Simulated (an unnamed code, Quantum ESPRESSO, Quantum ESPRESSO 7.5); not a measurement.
**Ti2NO2 MXene, 1 layer against a metal electrode**

Aim: potential against charge for Ti2NO2 MXene, 1 layer facing a metal electrode, and the capacitance that follows.

Method: plane-wave DFT, PBEsol, GBRV ultrasoft pseudopotentials (geometry by the unnamed code with PAW datasets; geometry under PBE), in Quantum ESPRESSO 7.5.

**1. The starting structure**

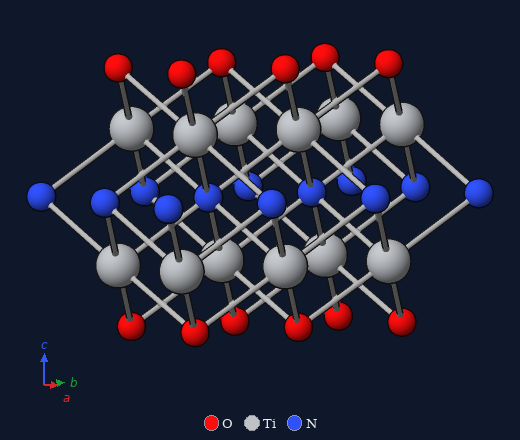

Start, viewed from the side, with the c axis up; oxygen red, titanium light grey, nitrogen blue. 2×3×1 cells are drawn. Some periodic images of atoms are drawn too.

The cell holds 5 atoms: 2 O, 2 Ti and 1 N. Cell: a = 3.029 Å, b = 3.029 Å, c = 20.716 Å, α = 90.0°, β = 90.0°, γ = 120.0°. It derives from Ti2NO2. Vacuum lies along c.

This run has no spin polarisation, although Ti can carry a moment. A spin-polarised state was not tried and may lie lower.

**2. Relaxation with the unnamed code**

A relaxation in the unnamed code fixes the structure of this slab for the runs on it.

Input file input.yaml:

```yaml
crystal:
  lattice:
    - [3.02874, 0.0, 0.0]
    - [-1.51437, 2.6229657815, 0.0]
    - [0.0, 0.0, 20.715841334]
  atoms:
    - { symbol: O, position: [0.3333333333, 0.6666666667, 0.386177895] }
    - { symbol: Ti, position: [0.6666666667, 0.3333333333, 0.4423117752] }
    - { symbol: "N", position: [0.0, 0.0, 0.5] }
    - { symbol: Ti, position: [0.3333333333, 0.6666666667, 0.5576882248] }
    - { symbol: O, position: [0.6666666667, 0.3333333333, 0.613822105] }
kpoints:
  mp_grid: { grid: [12, 12, 1] }
hamiltonian:
  xc: pbe
scf:
  occupations: { method: fermi_dirac, width: 0.05 }
  convergence: { dr2_threshold: 1.0e-08 }
efield:
  axis: 3
  dipole_correction: true
  ramp_position: 0.97
  ramp_width: 0.04
relax:
  f_tol: 0.01
  cell: { fix: [c, alpha, beta] }
output:
  write_potential: true
  write_density: true
  volumetric_format: npy
```

The run is started by

```console
$ dft run input.yaml --threads 4 --pin off --max-ram 8192MiB --backend cpu --events-out ev --progress --plain --runs-dir out
```

Numbers of over 12 decimals in the logs are rounded to 6 here.

Log:

```text
Warning: relax.cell: scf.convergence.dr2_threshold = 1e-8 eV is looser than the 5e-10 eV advised for a relaxation that steers and ends on the stress (1e-10 eV for each atom of the cell: 5). What an SCF threshold leaves in a stress goes as its square root, and in the free energy as the threshold itself, and one threshold admits the most on a small cell: [figures from the program's tests cut] Set scf.convergence.dr2_threshold to 5e-10 eV or tighter. The threshold is an SCF's pass mark: one that does not reach it within its budget of iterations ends unconverged, or closes short of it on a stop that the run arms, and scf.convergence.dr2_threshold's page says what that costs each kind of run
Engine: dft, aarch64-unknown-linux-gnu
Pseudopotentials: kind: paw
Pseudopotential: O, paw, valence charge 6, recommended cutoff 420 eV (normal), O.paw
Pseudopotential: Ti, paw, valence charge 12, recommended cutoff 420 eV (normal), Ti.paw
Pseudopotential: N, paw, valence charge 5, recommended cutoff 420 eV (normal), N.paw
Functional definition: PBE
  parameter kappa = 0.804
  parameter beta = 0.066725
  exchange = pbe_x(kappa = kappa, mu = beta*pi^2/3)
  correlation = pbe_c(beta = beta)
Crystal: 5 atoms, lattice volume = 164.572 Å³
Basis set: ecut = 420 eV, 3165 PW (Γ), exchange–correlation on 48×48×288 points (8 copies of the dense FFT grid, shifted against one another)
Bands: 26, of which v1, the nominal top of the filled ones, is band 21 counted from 1 (20 counted from 0)
Symmetry: 6 space group operations
k-points: 19 of 144 (time reversal used)
Non-local potential: O, projectors of the file, l = 0: 2, l = 1: 2, l = 2: 1
Non-local potential: Ti, projectors of the file, l = 0: 3, l = 1: 2, l = 2: 3, l = 3: 1
Non-local potential: N, projectors of the file, l = 0: 2, l = 1: 2, l = 2: 1
PAW form: soft (Blöchl's): semilocal exchange-correlation on the pseudo side does not see the compensation charge
PAW one-centre angular grid: O, 110 points (default); XC on 64 Gauss nodes
PAW one-centre angular grid: Ti, 590 points (default); XC on 64 Gauss nodes
PAW one-centre angular grid: N, 110 points (default); XC on 64 Gauss nodes
Initial density: superposition of atomic densities (neutral atoms: chi_scale 0, normalization atom), corrected by the library's trained network
Initial wavefunctions: pseudopotential atomic-orbital guess
Functional: x = pbe(κ = 0.804, μ = 0.219515), c = pbe(β = 0.066725)
SCF iter   1: F=—  HF=-6524.464410 eV  |F-HF|=—  |Δ(HF+E_count)|=         —  Δρ=4.84e-3  dr2=1.29e-1  ethr=1.77e-3  p=0.000 e·Å  D=6.41e-5 V/Å  ΔV_dip=-0.00 eV  dr2_dipole=1.32e-7  V_vac-E_F(+/−)=7.27/7.27 eV  ⟨swp⟩=7.4  Hψ=2430  notcnv=0
efield: sawtooth ramp at fractional position 0.9700 (set: `efield.ramp_position`, or a place that a band, a saddle search or an elastic batch's reference lends), width 0.0400; the density the first Hamiltonian is built on has a dipole p = 0.000 e·Å; the dipole correction subtracts the counter field D = 6.41e-5 V/Å, which shifts the + side's vacuum level by -0.00 eV against the − side's; the planar-averaged density in the ramp window peaks in size at 1.6e-5 e/Å³
preconditioner: auto → LDOS  [metal: Δε(μ)=0.047 eV  Ē_g=8.532 eV  σ=0.050 eV  W_gap=0.22  n_scr=14 (ndim 8)  ℏωp=14.5 eV  f_vac=0.654  D(μ)=2.48/eV (n_scr^D=10)  β→1.0]
SCF iter   2: F=—  HF=-6524.448924 eV  |F-HF|=—  |Δ(HF+E_count)|=   1.55e-2  Δρ=3.57e-3  dr2=2.22e-2  ethr=3.15e-4  p=-0.000 e·Å  D=-1.46e-4 V/Å  ΔV_dip=0.00 eV  dr2_dipole=3.97e-7  V_vac-E_F(+/−)=7.37/7.37 eV  ⟨swp⟩=2.9  Hψ=980  notcnv=0  defer=1
SCF iter   3: F=—  HF=-6524.447011 eV  |F-HF|=—  |Δ(HF+E_count)|=   1.91e-3  Δρ=1.11e-3  dr2=2.69e-3  ethr=5.42e-5  p=-0.000 e·Å  D=-3.70e-5 V/Å  ΔV_dip=0.00 eV  dr2_dipole=1.20e-7  V_vac-E_F(+/−)=7.34/7.34 eV  ⟨swp⟩=3.3  Hψ=1128  notcnv=0  defer=1
SCF iter   4: F=—  HF=-6524.446807 eV  |F-HF|=—  |Δ(HF+E_count)|=   2.05e-4  Δρ=2.02e-4  dr2=1.01e-4  ethr=6.57e-6  p=-0.000 e·Å  D=-1.58e-5 V/Å  ΔV_dip=0.00 eV  dr2_dipole=3.88e-8  V_vac-E_F(+/−)=7.35/7.35 eV  ⟨swp⟩=2.0  Hψ=668  notcnv=0  defer=1
SCF iter   5: F=—  HF=-6524.446869 eV  |F-HF|=—  |Δ(HF+E_count)|=   6.21e-5  Δρ=4.49e-5  dr2=2.20e-6  ethr=2.47e-7  p=-0.000 e·Å  D=-3.84e-6 V/Å  ΔV_dip=0.00 eV  dr2_dipole=5.05e-9  V_vac-E_F(+/−)=7.35/7.35 eV  ⟨swp⟩=2.2  Hψ=890  notcnv=0  defer=1
SCF iter   6: F=—  HF=-6524.446999 eV  |F-HF|=—  |Δ(HF+E_count)|=   1.30e-4  Δρ=1.08e-5  dr2=1.40e-7  ethr=5.37e-9  p=-0.000 e·Å  D=-8.91e-7 V/Å  ΔV_dip=0.00 eV  dr2_dipole=1.34e-9  V_vac-E_F(+/−)=7.35/7.35 eV  ⟨swp⟩=2.9  Hψ=1002  notcnv=0  defer=1
SCF iter   7: F=-6524.447000 eV  HF=-6524.446999 eV  |F-HF|=2.28e-7  |Δ(HF+E_count)|=   9.32e-8  Δρ=2.84e-6  dr2=9.68e-9  ethr=2.44e-11  p=0.000 e·Å  D=1.47e-7 V/Å  ΔV_dip=-0.00 eV  dr2_dipole=4.03e-10  V_vac-E_F(+/−)=7.35/7.35 eV  ⟨swp⟩=11.6  Hψ=3951  notcnv=0
SCF 1 converged in 7 iterations: F = -6524.447000 eV  dr2 = 9.68e-9
  greatest PAW one-centre occupation: 0.999 electrons in one spin orbital (limit 2), on the Ti atom at site 1 (counted from 0), in its partial waves of l = 0
relax step   1: F+E_penalty+E_count = -6524.44699963 eV  Δ(F+E_penalty+E_count) = +0.000e0 eV  max|allowed force component| = 3.847e0 eV/Å  Δτ_max = 0.0000 Å  P = -4.687 GPa  Ω = 164.572 Å³  fix = [c, alpha, beta]  reactions: c -5.015 GPa  (7 SCF iters, accepted)
Crystal: 5 atoms, lattice volume = 163.696 Å³
Basis set: ecut = 420 eV, 3129 PW (Γ), exchange–correlation on 48×48×288 points (8 copies of the dense FFT grid, shifted against one another)
Initial density: handed on by an earlier stage of this run
Initial wavefunctions: those handed on with the density
iter 1 solved again at ethr=8.33e-4 eV; its pass at ethr=3.10e-3 eV (dr2=3.42e-1 eV) is discarded
SCF iter   1: F=—  HF=-6525.361958 eV  |F-HF|=—  |Δ(HF+E_count)|=         —  Δρ=1.48e-2  dr2=3.52e-1  ethr=8.33e-4  p=0.000 e·Å  D=1.87e-6 V/Å  ΔV_dip=-0.00 eV  dr2_dipole=1.04e-9  V_vac-E_F(+/−)=7.07/7.07 eV  ⟨swp⟩=1.6  Hψ=3391  notcnv=0
efield: sawtooth ramp at fractional position 0.9700 (set: `efield.ramp_position`, or a place that a band, a saddle search or an elastic batch's reference lends), width 0.0400; the density the first Hamiltonian is built on has a dipole p = 0.000 e·Å; the dipole correction subtracts the counter field D = 1.87e-6 V/Å, which shifts the + side's vacuum level by -0.00 eV against the − side's; the planar-averaged density in the ramp window peaks in size at 4.5e-6 e/Å³
[...]
relax step   5: F+E_penalty+E_count = -6525.27239945 eV  Δ(F+E_penalty+E_count) = -5.747e-4 eV  max|allowed force component| = 3.422e-2 eV/Å  Δτ_max = 0.0083 Å  P = -0.038 GPa  Ω = 161.405 Å³  energy of the carried Pulay correction = +4.105e-3 eV  fix = [c, alpha, beta]  reactions: c -0.021 GPa  (6 SCF iters, accepted)
[...]
relax step   6: F+E_penalty+E_count = -6525.27243662 eV  Δ(F+E_penalty+E_count) = -3.717e-5 eV  max|allowed force component| = 3.461e-3 eV/Å  Δτ_max = 0.0016 Å  P = -0.000 GPa  Ω = 161.425 Å³  energy of the carried Pulay correction = +4.079e-3 eV  fix = [c, alpha, beta]  reactions: c +0.019 GPa  (5 SCF iters, accepted)
[...]
relax step   7: F+E_penalty+E_count = -6525.26892870 eV  Δ(F+E_penalty+E_count) = +3.508e-3 eV  max|allowed force component| = 3.299e-3 eV/Å  Δτ_max = 0.0000 Å  P = -0.045 GPa  Ω = 161.425 Å³  fix = [c, alpha, beta]  reactions: c -0.008 GPa  stress off target by 6.30e-2 GPa on what of the cell is left free  SCF on the basis re-selected at this cell (its energy is not comparable with the rows above)  (4 SCF iters)
[...]
relax step   8: F+E_penalty+E_count = -6525.26908667 eV  Δ(F+E_penalty+E_count) = -1.580e-4 eV  max|allowed force component| = 9.443e-4 eV/Å  Δτ_max = 0.0006 Å  P = -0.009 GPa  Ω = 161.318 Å³  energy of the carried Pulay correction = +1.341e-4 eV  fix = [c, alpha, beta]  reactions: c -0.005 GPa  (4 SCF iters, accepted)
iter 1 solved again at ethr=2.04e-7 eV; its pass at ethr=3.10e-3 eV (dr2=8.35e-5 eV) is discarded
SCF iter   1: F=—  HF=-6525.268846 eV  |F-HF|=—  |Δ(HF+E_count)|=         —  Δρ=3.94e-6  dr2=1.00e-8  ethr=2.04e-7  p=0.000 e·Å  D=2.14e-6 V/Å  ΔV_dip=-0.00 eV  dr2_dipole=5.65e-12  V_vac-E_F(+/−)=5.72/5.72 eV  ⟨swp⟩=4.8  Hψ=4184  notcnv=0
efield: sawtooth ramp at fractional position 0.9700 (set: `efield.ramp_position`, or a place that a band, a saddle search or an elastic batch's reference lends), width 0.0400; the density the first Hamiltonian is built on has a dipole p = 0.000 e·Å; the dipole correction subtracts the counter field D = 2.14e-6 V/Å, which shifts the + side's vacuum level by -0.00 eV against the − side's; the planar-averaged density in the ramp window peaks in size at 3.4e-6 e/Å³
eigensolver tolerance schedule: the retry pair's looser diagonalisation over-reported the residual by 8313.46 of it (diagonalisation noise at 1.20 of the residual, at the tolerance the schedule requests for it); recorded, not acted on — ethr = c·dr2/N_el stays at c = 1.0e-1
preconditioner: auto → LDOS  [metal: Δε(μ)=0.037 eV  Ē_g=9.083 eV  σ=0.050 eV  W_gap=0.18  n_scr=14 (ndim 8)  ℏωp=14.6 eV  f_vac=0.662  D(μ)=3.22/eV (n_scr^D=12)  β→1.0]
SCF iter   2: F=—  HF=-6525.268945 eV  |F-HF|=—  |Δ(HF+E_count)|=   9.85e-5  Δρ=2.89e-6  dr2=8.58e-9  ethr=2.44e-11  p=0.000 e·Å  D=2.31e-6 V/Å  ΔV_dip=-0.00 eV  dr2_dipole=1.41e-12  V_vac-E_F(+/−)=5.72/5.72 eV  ⟨swp⟩=11.1  Hψ=4640  notcnv=0
SCF iter   3: F=-6525.268945 eV  HF=-6525.268945 eV  |F-HF|=2.26e-9  |Δ(HF+E_count)|=   4.54e-9  Δρ=6.99e-7  dr2=3.25e-10  ethr=2.09e-11  p=0.000 e·Å  D=2.24e-6 V/Å  ΔV_dip=-0.00 eV  dr2_dipole=3.77e-13  V_vac-E_F(+/−)=5.72/5.72 eV  ⟨swp⟩=7.9  Hψ=3455  notcnv=0
SCF 9 converged in 3 iterations: F = -6525.268945 eV  dr2 = 3.25e-10
relax step   9: F+E_penalty+E_count = -6525.26894480 eV  Δ(F+E_penalty+E_count) = +1.419e-4 eV  max|allowed force component| = 9.991e-4 eV/Å  Δτ_max = 0.0000 Å  P = -0.009 GPa  Ω = 161.318 Å³  fix = [c, alpha, beta]  reactions: c -0.005 GPa  stress off target by 1.15e-2 GPa on what of the cell is left free  SCF on the basis re-selected at this cell (its energy is not comparable with the rows above)  (3 SCF iters)
basis re-selected at this cell: Δ(F+E_penalty+E_count) = +1.419e-4 eV, ΔP = -0.001 GPa vs the last step (what re-selecting the basis moved, of the pressure what is left beyond the Pulay correction that the steps carried, after the strain that the cell walked since its last selection, with what the two solves' SCF thresholds leave and, on support functions, any second-order correction that the steps lacked; it is no m [...]
WARN: The output density's exchange-correlation potential varies sharply where the density is thin. Do not read a vacuum level from v_tot or v_xc, or from such a field of the output density. On a cell that repeats whose density bears no net charge and no dipole along the vacuum's axis use v_es (v_loc + v_h of the components); under efield.dipole_correction with no amplitude use v_es + v_field, which holds any externa [...]
SCF converged after 3 iterations
Free energy (F): -6525.268945 eV
Harris-Foulkes:  -6525.268945 eV  (|F-HF|=2.26e-9)
Internal energy: -6525.242192 eV  (E = F + TS)
E sigma→0 (E₀):  -6525.255568 eV
Entropy (-TS):   -0.026753 eV (-5.351 meV/atom)
Fermi energy:    0.224631 eV
Dipole field:    D = 0.000001 V/Å  (p = 0.000001 e·Å, saw-weighted, corrected)
Work function:   Φ+ = 5.7190 eV   Φ− = 5.7190 eV
Levels:          The Fermi level and band energies are counted from a zero that moves with the ramp; work functions are not
--- Per-component energies (eV) ---
  E_band       = -831.041451
  E_kinetic    = 1027.719616
  E_local      = -38486.836994  (includes V_loc(G=0)·N_el)
  E_nonlocal   = 150.330983
  E_hartree    = 18708.367521
  E_xc         = -405.513889
  E_vxc        = -512.535972  (∫ρ·V_xc dr)
  E_paw        = -2534.874097  (= ΣΔE_a)
  E_vpaw       = -426.459011  (= ΣTr[D̂ρ^β])
  E_aug_tail   = 0.005287  (compensation charges beyond the density's cutoff)
  E_efield     = 0.000000  (sawtooth field / dipole correction)
  E_vefield    = -0.000011  (∫n·V_field dr)
  E_ewald      = 15015.559382
  E_smearing   = -0.026753  (= −TS)
  E_closure    = -0.000000  (closes the sum)
  Σ components = -6525.268945   (vs F -6525.268945, Δ=0.00e0)
--- Forces (eV/Å), atoms counted from 1 ---
  atom   1  O      0.00000000     0.00000000     0.00099860
  atom   2  Ti     0.00000000     0.00000000     0.00048145
  atom   3  N      0.00000000     0.00000000    -0.00000007
  atom   4  Ti     0.00000000    -0.00000000    -0.00048066
  atom   5  O      0.00000000    -0.00000000    -0.00099909
  max |Σ_I F_I| component: 2.28e-7 eV/Å
--- Stress (GPa, compression-positive) ---
       -0.011478       0.000000       0.000000
        0.000000      -0.011478       0.000000
        0.000000       0.000000      -0.005266
  P = ⅓ Tr σ = -0.0094 GPa (-0.094 kbar)
--- Band table (eV; the first three rows and the last of 19) ---
  k-point 0: bands = [... 17 lower, -2.5419, -2.0395, -2.0395, 0.2397, 0.2397, 0.9964, 1.1667, 1.1667, ... 1 higher]
  k-point 1: bands = [... 17 lower, -2.5584, -2.3672, -2.2781, 0.3312, 0.4922, 0.8310, 1.1819, 1.4522, ... 1 higher]
  k-point 2: bands = [... 17 lower, -3.5693, -2.7323, -2.2734, 0.1878, 0.8757, 1.0574, 1.3715, 1.7354, ... 1 higher]
  k-point 18: bands = [... 17 lower, -4.1869, -3.5493, -3.5493, 0.7745, 1.1791, 1.1791, 1.9671, 2.1288, ... 1 higher]
--- Relaxed structure (7 steps of the walk, 7 accepted, 2 SCFs on fresh bases) ---
  F+E_penalty+E_count = -6525.26894480 eV   max|allowed force component| = 9.991e-4 eV/Å   (the final SCF, on the basis selected at the relaxed cell)
  cell:  # Å, volume = 161.3184 Å³
    - [2.998647, -1.1136673012088582e-18, 0]
    - [-1.499323, 2.596904, 0]
    - [0, 0, 20.715841334]
  atoms:
    - { symbol: O, position: [0.333333, 0.666667, 0.393438] }
    - { symbol: Ti, position: [0.666667, 0.333333, 0.438867] }
    - { symbol: N, position: [0, 0, 0.500000] }
    - { symbol: Ti, position: [0.333333, 0.666667, 0.561133] }
    - { symbol: O, position: [0.666667, 0.333333, 0.606562] }
```

It took 20 s on 4 threads of Arm Neoverse V1, shared host; peak memory 0.48 GiB.

Relaxation path:

```
step  energy less that of the first step (eV)  largest force component (eV/Å)  pressure (GPa)  volume (Å³)
   1                                   0.0000                          3.8470           -4.69       164.57
   2                                  -0.7846                          0.7976           -1.54       163.70
   3                                  -0.8187                          0.3431            0.49       159.67
   4                                  -0.8248                          0.0453            0.09       161.61
   5                                  -0.8254                          0.0342           -0.04       161.41
   6                                  -0.8254                          0.0035            0.00       161.43
  7*                                  -0.8219                          0.0033           -0.04       161.43
   8                                  -0.8221                          0.0009           -0.01       161.32
  9*                                  -0.8219                          0.0010           -0.01       161.32
```

Relaxation steps marked * repeat the geometry before them on a plane-wave basis chosen anew for their cell, so energy and pressure can jump there.

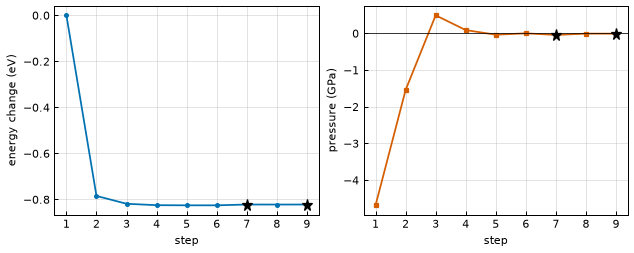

Energy and pressure along the relaxation. Stars mark steps on a basis chosen anew.

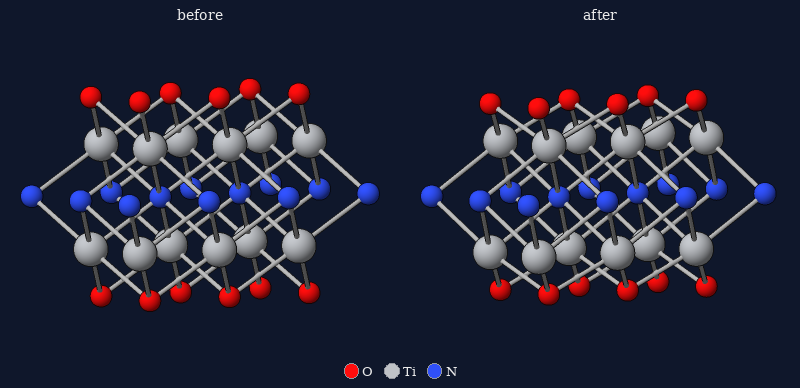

Before and after, at one scale.

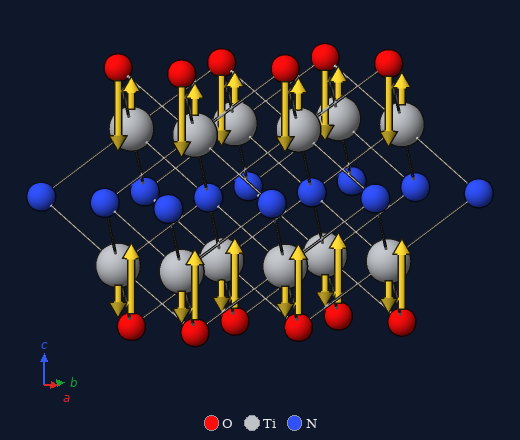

Displacements in the relaxation, exaggerated, measured against the changing cell; the longest in the cell stands for 0.15 Å. 2×3×1 cells are drawn. Some periodic images of atoms are drawn too.

```csv
cell as run,before,after,change
a (Å),3.029,2.999,-1.0 %
b (Å),3.029,2.999,-1.0 %
```

The atoms that moved most (Å, along periodic axes as changes of fractional coordinates times the final cell, across vacuum about the mean position):

```
atom     dx     dy      dz  length
  O1  0.000  0.000   0.150   0.150
  O5  0.000  0.000  -0.150   0.150
 Ti2  0.000  0.000  -0.071   0.071
 Ti4  0.000  0.000   0.071   0.071
```

Final coordinates:

```xyz
5
Lattice="2.9986 0.0000 0.0000 -1.4993 2.5969 0.0000 0.0000 0.0000 20.7158" Properties=species:S:1:pos:R:3
O     0.0000    1.7313    8.1504
Ti    1.4993    0.8656    9.0915
N     0.0000    0.0000   10.3579
Ti    0.0000    1.7313   11.6243
O     1.4993    0.8656   12.5654
```

Numbers from this step:

| Item | Value |
| --- | --- |
| free energy | -6525.2689 eV |
| energy at zero smearing | -6525.2556 eV |
| smearing term TS | 0.02675 eV |
| Fermi energy | 0.2246 eV |
| symmetry operations | 6 |
| work function of the upper face | 5.719 eV |
| work function of the lower face | 5.719 eV |
| dipole along the normal | 1.18e-6 e·Å |

[end of part 1 of 5]

[Logs are printed without paths, hosts, clocks, repeated set-up lines and the standing remarks that a program may print on its own settings, such as how far it seeks lower states.]

[Hosts, paths, dates, database ids (printed as entryN), source tags and the programs' standing remarks are cut or masked in the printed files.]

[Maps of the electrostatic potential energy from the unnamed code leave out the sawtooth potential of an applied field or a dipole correction, so their vacuum need not be flat; planar profiles and work functions include it.]
